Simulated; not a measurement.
# The perfect (9,0) SiC nanotube, part 3 of 4

What gap, if any, does the (9,0) SiC nanotube have, and how does it change under strain?

DFT PBE, plane waves, PAW; relaxation of a wire's period (the session's first sound run).

So far, band gap (eV): step 3 (the wire at its relaxed period) 1.53.

### 4. At a strained period, period over the relaxed period 0.96, k-mesh 1×1×12

This step: DFT PBE, plane waves, PAW; relaxation at a fixed period.

The period is set to 0.96 times the relaxed one and the atoms relax within it: strain changes bond lengths and angles, which shifts the bands against each other. Against the first PBE run of this kind, the mesh along the wire has 12 points against 15.

The cell differs from the one that the last finished run ended in (c 5.349 → 5.135 Å).

File input.yaml:

```yaml
crystal:
  lattice:
    - [15.682, 0.0, 0.0]
    - [0.0, 15.547, 0.0]
    - [0.0, 0.0, 5.1350929542]
  atoms:
    - { symbol: Si, position: [0.782180524, 0.5, 0.999752742] }
    - { symbol: C, position: [0.229305866, 0.599369683, 0.333581742] }
    - { symbol: C, position: [0.229305866, 0.400630317, 0.333581742] }
    - { symbol: C, position: [0.355984608, 0.751586558, 0.333579851] }
    - { symbol: C, position: [0.355984608, 0.248413442, 0.333579851] }
    - { symbol: C, position: [0.550015587, 0.786094332, 0.333577415] }
    - { symbol: C, position: [0.550015587, 0.213905668, 0.333577415] }
    - { symbol: C, position: [0.72064852, 0.686735722, 0.333579804] }
    - { symbol: C, position: [0.72064852, 0.313264278, 0.333579804] }
    - { symbol: C, position: [0.788077293, 0.5, 0.333581866] }
    - { symbol: Si, position: [0.217819476, 0.5, 0.499752742] }
    - { symbol: Si, position: [0.283857344, 0.682919329, 0.499751059] }
    - { symbol: Si, position: [0.283857344, 0.317080671, 0.499751059] }
    - { symbol: Si, position: [0.451007866, 0.780237798, 0.4997546] }
    - { symbol: Si, position: [0.451007866, 0.219762202, 0.4997546] }
    - { symbol: Si, position: [0.641070887, 0.746442327, 0.499752055] }
    - { symbol: Si, position: [0.641070887, 0.253557673, 0.499752055] }
    - { symbol: Si, position: [0.76515274, 0.597333388, 0.499756169] }
    - { symbol: Si, position: [0.76515274, 0.402666612, 0.499756169] }
    - { symbol: C, position: [0.211922707, 0.5, 0.833581866] }
    - { symbol: C, position: [0.27935148, 0.686735722, 0.833579804] }
    - { symbol: C, position: [0.27935148, 0.313264278, 0.833579804] }
    - { symbol: C, position: [0.449984413, 0.786094332, 0.833577415] }
    - { symbol: C, position: [0.449984413, 0.213905668, 0.833577415] }
    - { symbol: C, position: [0.644015392, 0.751586558, 0.833579851] }
    - { symbol: C, position: [0.644015392, 0.248413442, 0.833579851] }
    - { symbol: C, position: [0.770694134, 0.599369683, 0.833581742] }
    - { symbol: C, position: [0.770694134, 0.400630317, 0.833581742] }
    - { symbol: Si, position: [0.23484726, 0.597333388, 0.999756169] }
    - { symbol: Si, position: [0.23484726, 0.402666612, 0.999756169] }
    - { symbol: Si, position: [0.358929113, 0.746442327, 0.999752055] }
    - { symbol: Si, position: [0.358929113, 0.253557673, 0.999752055] }
    - { symbol: Si, position: [0.548992134, 0.780237798, 0.9997546] }
    - { symbol: Si, position: [0.548992134, 0.219762202, 0.9997546] }
    - { symbol: Si, position: [0.716142656, 0.682919329, 0.999751059] }
    - { symbol: Si, position: [0.716142656, 0.317080671, 0.999751059] }
kpoints:
  mp_grid: { grid: [1, 1, 12] }
  band_path: { path: ["Γ", Z], npoints: 90 }
scf:
  occupations: { method: fermi_dirac, width: 0.05 }
hamiltonian:
  xc: pbe
relax:
  max_steps: 40
  f_tol: 0.02
output:
  stress: true
```

On the command line:

```sh
dft run input.yaml --threads 4 --pin off --max-ram 16384MiB --backend cpu --events-out ev --progress --plain --runs-dir out
```

Numbers of over 12 decimals in the logs are rounded to 6 here.

Log:

```text
Warning: output.stress: scf.convergence.dr2_threshold = 1e-7 eV (the SCF's general default) is looser than the 3.6e-9 eV advised for a printed stress (1e-10 eV for each atom of the cell: 36). What an SCF threshold leaves in a stress goes as its square root, and in the free energy as the threshold itself, and one threshold admits the most on a small cell: [figures from the program's tests cut] Every solve of this run  [...]
[...]
Crystal: 36 atoms, lattice volume = 1251.977 Å³
Basis set: ecut = 420 eV, 24511 PW (Γ), exchange–correlation on 216×216×72 points (8 copies of the dense FFT grid, shifted against one another)
Bands: 108, of which v1, the nominal top of the filled ones, is band 72 counted from 1 (71 counted from 0)
Symmetry: 4 space group operations
[...]
k-points: 7 of 12 (time reversal used)
[...]
SCF iter   1: F=—  HF=-15946.387057 eV  |F-HF|=—  |Δ(HF+E_count)|=         —  Δρ=2.09e-3  dr2=4.32e-2  ethr=1.77e-3  ⟨swp⟩=12.7  Hψ=5025  notcnv=0  defer=64
[...]
SCF iter   6: F=-15946.431633 eV  HF=-15946.431633 eV  |F-HF|=1.18e-7  |Δ(HF+E_count)|=   8.67e-7  Δρ=3.93e-6  dr2=2.66e-7  ethr=2.53e-9  ⟨swp⟩=2.0  Hψ=2280  notcnv=0
SCF 1 converged in 6 iterations: F = -15946.431633 eV  dr2 = 2.66e-7
[...]
relax step   1: F+E_penalty+E_count = -15946.43163283 eV  Δ(F+E_penalty+E_count) = +0.000e0 eV  max|allowed force component| = 9.542e-1 eV/Å  Δτ_max = 0.0000 Å  (6 SCF iters, dr2 threshold 1.00e-5 eV, accepted)
[...]
SCF iter   5: F=-15946.717753 eV  HF=-15946.717789 eV  |F-HF|=3.60e-5  |Δ(HF+E_count)|=   4.37e-5  Δρ=4.78e-5  dr2=4.89e-5  ethr=3.95e-8  ⟨swp⟩=3.0  Hψ=2758  notcnv=0
SCF 2 converged in 5 iterations: F = -15946.717753 eV  dr2 = 4.89e-5
[...]
relax step   2: F+E_penalty+E_count = -15946.71775274 eV  Δ(F+E_penalty+E_count) = -2.861e-1 eV  max|allowed force component| = 5.779e-1 eV/Å  Δτ_max = 0.0390 Å  (5 SCF iters, dr2 threshold 5.69e-5 eV, accepted)
SCF iter   1: F=—  HF=-15946.904668 eV  |F-HF|=—  |Δ(HF+E_count)|=         —  Δρ=3.66e-3  dr2=2.29e-1  ethr=1.69e-3  ⟨swp⟩=4.7  Hψ=1810  notcnv=0  defer=202
[...]
SCF iter   6: F=-15946.836412 eV  HF=-15946.836412 eV  |F-HF|=1.90e-7  |Δ(HF+E_count)|=   1.54e-5  Δρ=1.40e-5  dr2=3.18e-6  ethr=1.45e-8  ⟨swp⟩=4.9  Hψ=2455  notcnv=0
SCF 3 converged in 6 iterations: F = -15946.836412 eV  dr2 = 3.18e-6
[...]
relax step   3: F+E_penalty+E_count = -15946.83641183 eV  Δ(F+E_penalty+E_count) = -1.187e-1 eV  max|allowed force component| = 1.579e-1 eV/Å  Δτ_max = 0.0377 Å  (6 SCF iters, dr2 threshold 2.09e-5 eV, accepted)
[...]
relax step   4: F+E_penalty+E_count = -15946.84561740 eV  Δ(F+E_penalty+E_count) = -9.206e-3 eV  max|allowed force component| = 2.859e-2 eV/Å  Δτ_max = 0.0151 Å  (6 SCF iters, dr2 threshold 1.86e-6 eV, accepted)
SCF iter   1: F=—  HF=-15946.847186 eV  |F-HF|=—  |Δ(HF+E_count)|=         —  Δρ=5.82e-4  dr2=6.08e-3  ethr=8.16e-5  ⟨swp⟩=2.4  Hψ=1340  notcnv=0  defer=197
[...]
SCF iter   6: F=-15946.846678 eV  HF=-15946.846678 eV  |F-HF|=1.05e-8  |Δ(HF+E_count)|=   1.39e-7  Δρ=2.22e-6  dr2=8.89e-8  ethr=6.94e-11  ⟨swp⟩=3.6  Hψ=2802  notcnv=0
SCF 5 converged in 6 iterations: F = -15946.846678 eV  dr2 = 8.89e-8
[...]
relax step   5: F+E_penalty+E_count = -15946.84667778 eV  Δ(F+E_penalty+E_count) = -1.060e-3 eV  max|allowed force component| = 1.076e-3 eV/Å  Δτ_max = 0.0066 Å  (6 SCF iters, accepted)
[...]
the band table was solved once a step of the walk had ended and its energy, with any forces and stress, was formed, with the checks that follow a solve (5282 applications of the Hamiltonian). They found nothing against the state; the energy, forces and stress were not computed again (output.eigenvalues in the input reference)
[...]
SCF converged after 6 iterations
Free energy (F): -15946.846678 eV
[...]
Internal energy: -15946.846678 eV  (E = F + TS)
E sigma→0 (E₀):  -15946.846678 eV
Entropy (-TS):   -0.000000 eV (-0.000 meV/atom)
Fermi energy:    0.107433 eV
[...]
--- Forces (eV/Å), atoms counted from 1 ---
  atom   1  Si    -0.00004992    -0.00000000    -0.00024838
  atom   2  C      0.00083123    -0.00038875     0.00025974
  atom   3  C      0.00083123     0.00038875     0.00025974
  atom   4  C      0.00018275    -0.00051946    -0.00018050
  atom   5  C      0.00018275     0.00051946    -0.00018050
  atom   6  C     -0.00005160    -0.00040582    -0.00018781
  atom   7  C     -0.00005160     0.00040582    -0.00018781
  atom   8  C     -0.00046225    -0.00054061    -0.00002300
  atom   9  C     -0.00046225     0.00054061    -0.00002300
  atom  10  C     -0.00107585    -0.00000000     0.00036052
  atom  11  Si     0.00004992    -0.00000000    -0.00024838
  atom  12  Si     0.00031010    -0.00000297     0.00012004
  atom  13  Si     0.00031010     0.00000297     0.00012004
  atom  14  Si     0.00004723    -0.00027263    -0.00006437
  atom  15  Si     0.00004723     0.00027263    -0.00006437
  atom  16  Si    -0.00012619    -0.00015735     0.00005514
  atom  17  Si    -0.00012619     0.00015735     0.00005514
  atom  18  Si    -0.00026140     0.00027589    -0.00008723
  atom  19  Si    -0.00026140    -0.00027589    -0.00008723
  atom  20  C      0.00107585    -0.00000000     0.00036052
  atom  21  C      0.00046225    -0.00054061    -0.00002300
  atom  22  C      0.00046225     0.00054061    -0.00002300
  atom  23  C      0.00005160    -0.00040582    -0.00018781
  atom  24  C      0.00005160     0.00040582    -0.00018781
  atom  25  C     -0.00018275    -0.00051946    -0.00018050
  atom  26  C     -0.00018275     0.00051946    -0.00018050
  atom  27  C     -0.00083123    -0.00038875     0.00025974
  atom  28  C     -0.00083123     0.00038875     0.00025974
  atom  29  Si     0.00026140     0.00027589    -0.00008723
  atom  30  Si     0.00026140    -0.00027589    -0.00008723
  atom  31  Si     0.00012619    -0.00015735     0.00005514
  atom  32  Si     0.00012619     0.00015735     0.00005514
  atom  33  Si    -0.00004723    -0.00027263    -0.00006437
  atom  34  Si    -0.00004723     0.00027263    -0.00006437
  atom  35  Si    -0.00031010    -0.00000297     0.00012004
  atom  36  Si    -0.00031010     0.00000297     0.00012004
  max |Σ_I F_I| component: 2.08e-4 eV/Å
--- Stress (GPa, compression-positive) ---
       -0.012286       0.000000      -0.000000
        0.000000      -0.007541      -0.000000
       -0.000000      -0.000000       7.189624
  P = ⅓ Tr σ = 2.3899 GPa (23.899 kbar)
--- Band table (eV; the first three rows and the last of 7) ---
  k-point 0: bands = [... 68 lower, -0.9489, -0.9459, -0.7217, -0.7167, 0.8896, 1.3292, 1.3404, 1.8925, ... 32 higher]
  k-point 1: bands = [... 68 lower, -1.0662, -1.0627, -0.7884, -0.7838, 0.9891, 1.4448, 1.4566, 1.9788, ... 32 higher]
  k-point 2: bands = [... 68 lower, -1.1833, -1.1815, -0.9741, -0.9705, 1.2284, 1.7244, 1.7375, 2.1141, ... 32 higher]
  k-point 6: bands = [... 68 lower, -1.5120, -1.5120, -1.5050, -1.5050, 2.1573, 2.1573, 2.1816, 2.1816, ... 32 higher]
--- Relaxed structure (5 steps of the walk, 5 accepted, 0 SCFs on fresh bases) ---
  F+E_penalty+E_count = -15946.84667778 eV   max|allowed force component| = 1.076e-3 eV/Å
  atoms:
    - { symbol: Si, position: [0.786130, 0.500000, 0.996372] }
    - { symbol: C, position: [0.224657, 0.600958, 0.336958] }
    - { symbol: C, position: [0.224657, 0.399042, 0.336958] }
    - { symbol: C, position: [0.353650, 0.755375, 0.336963] }
    - { symbol: C, position: [0.353650, 0.244625, 0.336963] }
    - { symbol: C, position: [0.550812, 0.790326, 0.336964] }
    - { symbol: C, position: [0.550812, 0.209674, 0.336964] }
    - { symbol: C, position: [0.724327, 0.689628, 0.336959] }
    - { symbol: C, position: [0.724327, 0.310372, 0.336959] }
    - { symbol: C, position: [0.793099, 0.500000, 0.336957] }
    - { symbol: Si, position: [0.213870, 0.500000, 0.496372] }
    - { symbol: Si, position: [0.280961, 0.685131, 0.496369] }
    - { symbol: Si, position: [0.280961, 0.314869, 0.496369] }
    - { symbol: Si, position: [0.450380, 0.783478, 0.496376] }
    - { symbol: Si, position: [0.450380, 0.216522, 0.496376] }
    - { symbol: Si, position: [0.642907, 0.749336, 0.496374] }
    - { symbol: Si, position: [0.642907, 0.250664, 0.496374] }
    - { symbol: Si, position: [0.768818, 0.598546, 0.496373] }
    - { symbol: Si, position: [0.768818, 0.401454, 0.496373] }
    - { symbol: C, position: [0.206901, 0.500000, 0.836957] }
    - { symbol: C, position: [0.275673, 0.689628, 0.836959] }
    - { symbol: C, position: [0.275673, 0.310372, 0.836959] }
    - { symbol: C, position: [0.449188, 0.790326, 0.836964] }
    - { symbol: C, position: [0.449188, 0.209674, 0.836964] }
    - { symbol: C, position: [0.646350, 0.755375, 0.836963] }
    - { symbol: C, position: [0.646350, 0.244625, 0.836963] }
    - { symbol: C, position: [0.775343, 0.600958, 0.836958] }
    - { symbol: C, position: [0.775343, 0.399042, 0.836958] }
    - { symbol: Si, position: [0.231182, 0.598546, 0.996373] }
    - { symbol: Si, position: [0.231182, 0.401454, 0.996373] }
    - { symbol: Si, position: [0.357093, 0.749336, 0.996374] }
    - { symbol: Si, position: [0.357093, 0.250664, 0.996374] }
    - { symbol: Si, position: [0.549620, 0.783478, 0.996376] }
    - { symbol: Si, position: [0.549620, 0.216522, 0.996376] }
    - { symbol: Si, position: [0.719039, 0.685131, 0.996369] }
    - { symbol: Si, position: [0.719039, 0.314869, 0.996369] }
```

Elapsed: 8.7 min, on 4 threads of Arm Neoverse V1, shared host; peak memory 7.4 GiB; 35 min of CPU time.

The steps of the relaxation:

```tsv
step	energy less that of the first step (eV)	largest force component (eV/Å)
1	0.0000	0.9542
2	-0.2861	0.5779
3	-0.4048	0.1579
4	-0.4140	0.0286
5	-0.4150	0.0011
```

The run keeps the 4 symmetry operations that it works with, so distortions that break them were not tested.

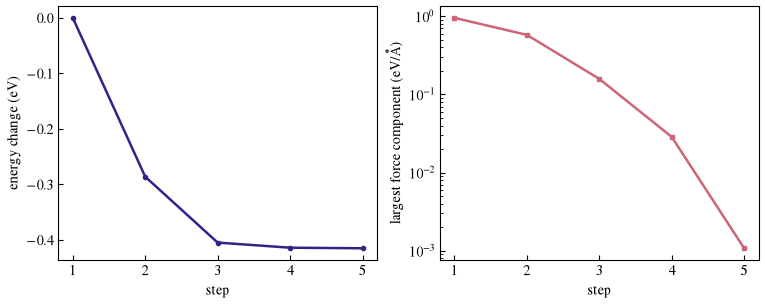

Energy and largest force along the relaxation.

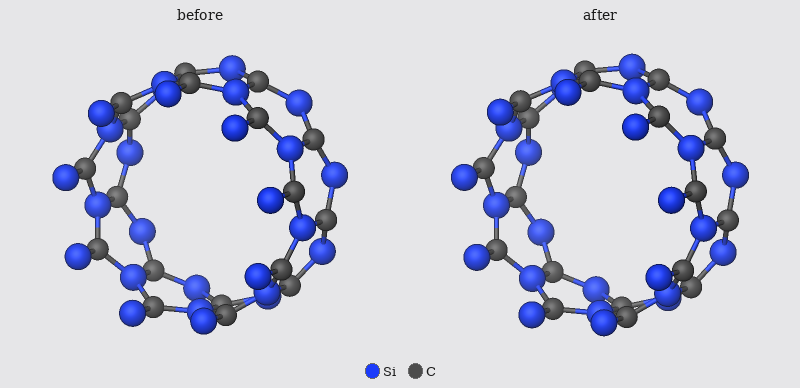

The structure before and after the relaxation, drawn at the same scale.

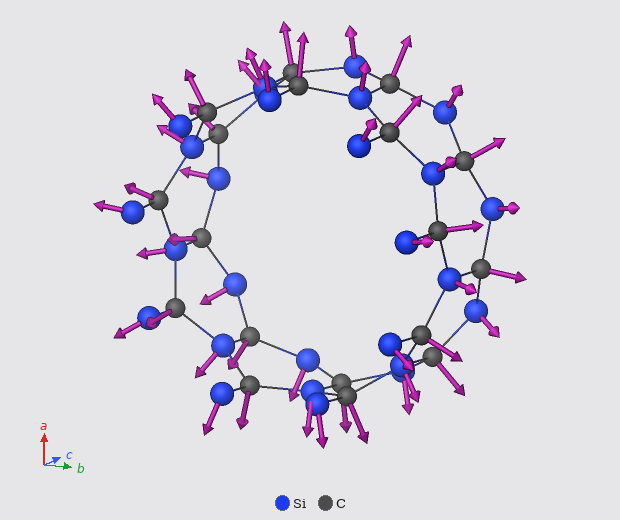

Displacements in the relaxation, exaggerated; the longest in the cell stands for 0.08 Å. Some periodic images of atoms are drawn too.

The atoms that moved most (Å):

```tsv
atom	dx	dy	dz	length
C10	0.079	0.000	0.017	0.081
C20	-0.079	0.000	0.017	0.081
C27	0.073	0.025	0.017	0.079
C28	0.073	-0.025	0.017	0.079
C2	-0.073	0.025	0.017	0.079
C3	-0.073	-0.025	0.017	0.079
C22	-0.058	-0.045	0.017	0.075
C21	-0.058	0.045	0.017	0.075
```

The relaxed structure:

```cif
data_structure
_symmetry_space_group_name_H-M 'P 1'
_symmetry_Int_Tables_number 1
_cell_length_a 15.6820
_cell_length_b 15.5470
_cell_length_c 5.1351
_cell_angle_alpha 90.000
_cell_angle_beta 90.000
_cell_angle_gamma 90.000
_cell_volume 1251.98
loop_
_atom_site_label
_atom_site_type_symbol
_atom_site_fract_x
_atom_site_fract_y
_atom_site_fract_z
_atom_site_occupancy
Si1 Si 0.78613 0.50000 0.99637 1
C2 C 0.22466 0.60096 0.33696 1
C3 C 0.22466 0.39904 0.33696 1
C4 C 0.35365 0.75537 0.33696 1
C5 C 0.35365 0.24463 0.33696 1
C6 C 0.55081 0.79033 0.33696 1
C7 C 0.55081 0.20967 0.33696 1
C8 C 0.72433 0.68963 0.33696 1
C9 C 0.72433 0.31037 0.33696 1
C10 C 0.79310 0.50000 0.33696 1
Si11 Si 0.21387 0.50000 0.49637 1
Si12 Si 0.28096 0.68513 0.49637 1
Si13 Si 0.28096 0.31487 0.49637 1
Si14 Si 0.45038 0.78348 0.49638 1
Si15 Si 0.45038 0.21652 0.49638 1
Si16 Si 0.64291 0.74934 0.49637 1
Si17 Si 0.64291 0.25066 0.49637 1
Si18 Si 0.76882 0.59855 0.49637 1
Si19 Si 0.76882 0.40145 0.49637 1
C20 C 0.20690 0.50000 0.83696 1
C21 C 0.27567 0.68963 0.83696 1
C22 C 0.27567 0.31037 0.83696 1
C23 C 0.44919 0.79033 0.83696 1
C24 C 0.44919 0.20967 0.83696 1
C25 C 0.64635 0.75537 0.83696 1
C26 C 0.64635 0.24463 0.83696 1
C27 C 0.77534 0.60096 0.83696 1
C28 C 0.77534 0.39904 0.83696 1
Si29 Si 0.23118 0.59855 0.99637 1
Si30 Si 0.23118 0.40145 0.99637 1
Si31 Si 0.35709 0.74934 0.99637 1
Si32 Si 0.35709 0.25066 0.99637 1
Si33 Si 0.54962 0.78348 0.99638 1
Si34 Si 0.54962 0.21652 0.99638 1
Si35 Si 0.71904 0.68513 0.99637 1
Si36 Si 0.71904 0.31487 0.99637 1
```

This step gave:

| Quantity | Value |
| --- | --- |
| band gap | 1.606 eV |

Electronic bands along the path, in eV, zero at the Fermi level; v1 is the highest filled band, c1 the lowest empty one:

```tsv
point	v4	v3	v2	v1	c1	c2	c3	c4
Γ	-1.06	-1.05	-0.83	-0.82	0.78	1.22	1.23	1.79
Z	-1.62	-1.62	-1.61	-1.61	2.05	2.05	2.07	2.07
```

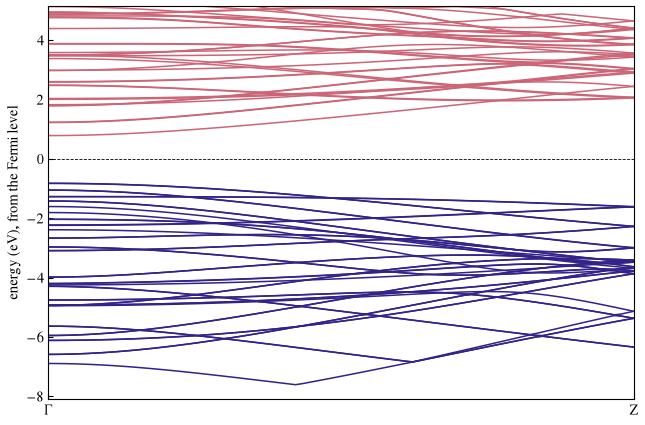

Electronic bands along the path; lines of filled and empty bands in two colours.

The gap is 1.61 eV, against 1.53 eV under PBE at the relaxed period.

### 5. At a strained period, period over the relaxed period 0.98, k-mesh 1×1×12

The period is set to 0.98 times the relaxed one and the atoms relax within it: strain changes bond lengths and angles, which shifts the bands against each other. Against the first PBE run of this kind, the mesh along the wire has 12 points against 15.

The cell differs from the one that the last finished run ended in (c 5.135 → 5.242 Å).

input.yaml, as its differences from that of step 4:

```diff
@@ -4,3 +4,3 @@
     - [0.0, 15.547, 0.0]
-    - [0.0, 0.0, 5.1350929542]
+    - [0.0, 0.0, 5.2420740574]
   atoms:
```

Log:

```text
[...]
Crystal: 36 atoms, lattice volume = 1278.060 Å³
Basis set: ecut = 420 eV, 24967 PW (Γ), exchange–correlation on 216×216×72 points (8 copies of the dense FFT grid, shifted against one another)
Bands: 108, of which v1, the nominal top of the filled ones, is band 72 counted from 1 (71 counted from 0)
Symmetry: 4 space group operations
[...]
- { symbol: C, position: [0.645116, 0.246530, 0.835075] }
    - { symbol: C, position: [0.772797, 0.600126, 0.835075] }
    - { symbol: C, position: [0.772797, 0.399874, 0.835075] }
[...]
- { symbol: Si, position: [0.549292, 0.781910, 0.998261] }
    - { symbol: Si, position: [0.549292, 0.218090, 0.998261] }
    - { symbol: Si, position: [0.717477, 0.684017, 0.998258] }
    - { symbol: Si, position: [0.717477, 0.315983, 0.998258] }
[key lines of the parts left out:]
SCF converged after 3 iterations
Free energy (F): -15947.722671 eV
Fermi energy:    0.026591 eV
P = ⅓ Tr σ = 1.1818 GPa (11.818 kbar)
```

It took 8.4 min on 4 threads; peak memory 7.6 GiB.

The steps of the relaxation:

```tsv
step	energy less that of the first step (eV)	largest force component (eV/Å)
1	0.0000	0.3928
2	-0.0606	0.2385
3	-0.0845	0.0100
4	-0.0845	0.0100
```

The run keeps the 4 symmetry operations that it works with, so distortions that break them were not tested.

The atoms that moved most (Å):

```tsv
atom	dx	dy	dz	length
C10	0.035	0.000	0.008	0.036
C20	-0.035	0.000	0.008	0.036
C27	0.033	0.012	0.008	0.036
C28	0.033	-0.012	0.008	0.036
C2	-0.033	0.012	0.008	0.036
C3	-0.033	-0.012	0.008	0.036
C22	-0.027	-0.022	0.008	0.035
C21	-0.027	0.022	0.008	0.035
```

Final coordinates:

```xyz
36
Lattice="15.6820 0.0000 0.0000 0.0000 15.5470 0.0000 0.0000 0.0000 5.2421" Properties=species:S:1:pos:R:3
Si   12.2940    7.7735    5.2329
C     3.5630    9.3302    1.7565
C     3.5630    6.2168    1.7565
C     5.5653   11.7142    1.7565
C     5.5653    3.8328    1.7565
C     8.6313   12.2546    1.7565
C     8.6313    3.2924    1.7565
C    11.3278   10.6986    1.7565
C    11.3278    4.8484    1.7565
C    12.3940    7.7735    1.7565
Si    3.3880    7.7735    2.6119
Si    4.4305   10.6344    2.6119
Si    4.4305    4.9126    2.6119
Si    7.0680   12.1563    2.6119
Si    7.0680    3.3907    2.6119
Si   10.0668   11.6278    2.6119
Si   10.0668    3.9192    2.6119
Si   12.0252    9.2959    2.6119
Si   12.0252    6.2511    2.6119
C     3.2880    7.7735    4.3775
C     4.3542   10.6986    4.3775
C     4.3542    4.8484    4.3775
C     7.0507   12.2546    4.3775
C     7.0507    3.2924    4.3775
C    10.1167   11.7142    4.3775
C    10.1167    3.8328    4.3775
C    12.1190    9.3302    4.3775
C    12.1190    6.2168    4.3775
Si    3.6568    9.2959    5.2330
Si    3.6568    6.2511    5.2330
Si    5.6152   11.6278    5.2330
Si    5.6152    3.9192    5.2330
Si    8.6140   12.1563    5.2330
Si    8.6140    3.3907    5.2330
Si   11.2515   10.6344    5.2329
Si   11.2515    4.9126    5.2329
```

The gap is 1.58 eV, against 1.53 eV under PBE at the relaxed period.

[end of part 3 of 4]

[Logs are printed without paths, hosts, clocks, repeated set-up lines and the standing remarks that a program may print on its own settings, such as how far it seeks lower states.]

[Hosts, paths, dates, database ids (printed as entryN), source tags and the programs' standing remarks are cut or masked in the printed files.]
